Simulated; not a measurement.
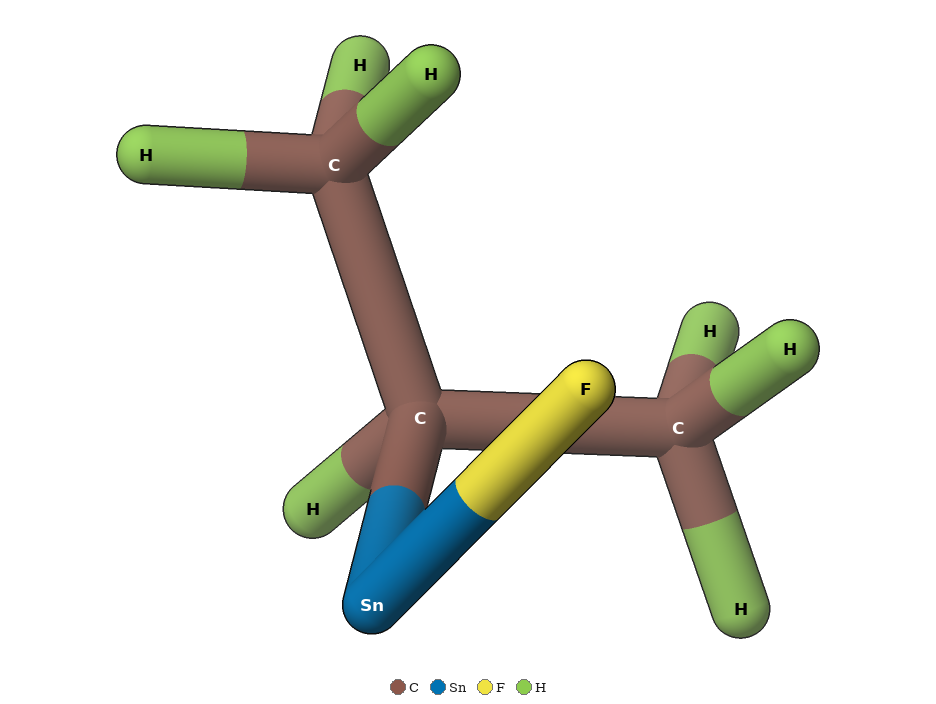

The picture shows the input geometry.

Input:

```yaml
crystal:
  periodic: [false, false, false]
  atoms:
    - {symbol: C, position_ang: [-0.605599, 0.390033, 1.122701]}
    - {symbol: C, position_ang: [-0.108594, -0.622297, 0.098971]}
    - {symbol: C, position_ang: [1.229918, -0.207191, -0.497807]}
    - {symbol: Sn, position_ang: [-1.590749, -0.801760, -1.517932]}
    - {symbol: F, position_ang: [-1.408677, 1.089418, -1.984304]}
    - {symbol: H, position_ang: [-0.772507, 1.366920, 0.659513]}
    - {symbol: H, position_ang: [0.127646, 0.531820, 1.926773]}
    - {symbol: H, position_ang: [-1.542656, 0.082735, 1.599431]}
    - {symbol: H, position_ang: [-0.010478, -1.606665, 0.572400]}
    - {symbol: H, position_ang: [1.988051, -0.076588, 0.284774]}
    - {symbol: H, position_ang: [1.625939, -0.947051, -1.201846]}
    - {symbol: H, position_ang: [1.144607, 0.745427, -1.028874]}
basis:
  gaussian: {orbitals: def2-SVP}
hamiltonian: {xc: {name: BLYP}, dispersion: d4}
md: {timestep: 1 fs, n_steps: 50, ensemble: nve, temperature: 500, initial_velocities: maxwell_boltzmann, seed: 241}
```

Command:

```sh
dft run in.yaml --threads 4 --pin off --events-out ev --progress --plain --max-ram 10444MiB
```

What the program printed (its end):

```
mean field -11765.55507035 eV, -432.3761738555 hartree, gradient 2.9e-5 eV, S^2 0.000000; 1 other end points of the search recorded, 0 dependent functions left out
the calculation of the forces begins
reference -11765.55538562 eV, -432.3761854415 hartree; 28, 28 occupied and 89, 89 virtual orbitals, 1319 factors
md step    50: t =    50.00 fs  T =   248.6 K  F+E_penalty+E_count = -11766.18500979 eV  E_kin = 0.321371 eV  conserved = -11765.86363929 eV  (31 SCF iters, 3 dispersion substeps)
Total energy: -11766.18532506 eV, -432.3993352893 hartree
Atom 0 at    -0.772201     0.326076     0.943377 Å, force    -0.462021     1.907624     0.546303 eV/Å
Atom 1 at    -0.022755    -0.634862     0.056509 Å, force    -0.731013    -1.777841     0.974562 eV/Å
Atom 2 at     1.248380    -0.195550    -0.572193 Å, force     2.137707    -0.030981    -0.526071 eV/Å
Atom 3 at    -1.592490    -0.794543    -1.492846 Å, force    -0.767291    -1.468729    -0.376306 eV/Å
Atom 4 at    -1.332372     1.090206    -1.900981 Å, force     0.171849     1.207925    -0.447556 eV/Å
Atom 5 at    -0.882304     1.323999     0.410258 Å, force    -0.184503    -0.689586     0.134906 eV/Å
Atom 6 at    -0.186634     0.659378     1.845988 Å, force    -0.370949    -0.556819     0.117789 eV/Å
Atom 7 at    -1.842673     0.000842     1.238498 Å, force     1.161010     0.210005    -0.046600 eV/Å
Atom 8 at     0.100372    -1.644711     0.576944 Å, force    -0.074335     0.769809    -0.320255 eV/Å
Atom 9 at     2.048380     0.270623     0.111619 Å, force    -0.855741    -0.230141    -0.316943 eV/Å
Atom 10 at     1.764751    -1.142439    -0.955682 Å, force    -0.294377     0.980768    -0.111788 eV/Å
Atom 11 at     1.067964     0.537216    -1.411123 Å, force     0.269663    -0.322033     0.371960 eV/Å
Dipole moment:    -0.020586    -0.438563     0.122002 e Å
```

Self-consistency was reached.

The run behind this (12 atoms in its input) took 63 s of wall time on 4 threads of Arm Neoverse V2. The host was shared, and the program was a development build.
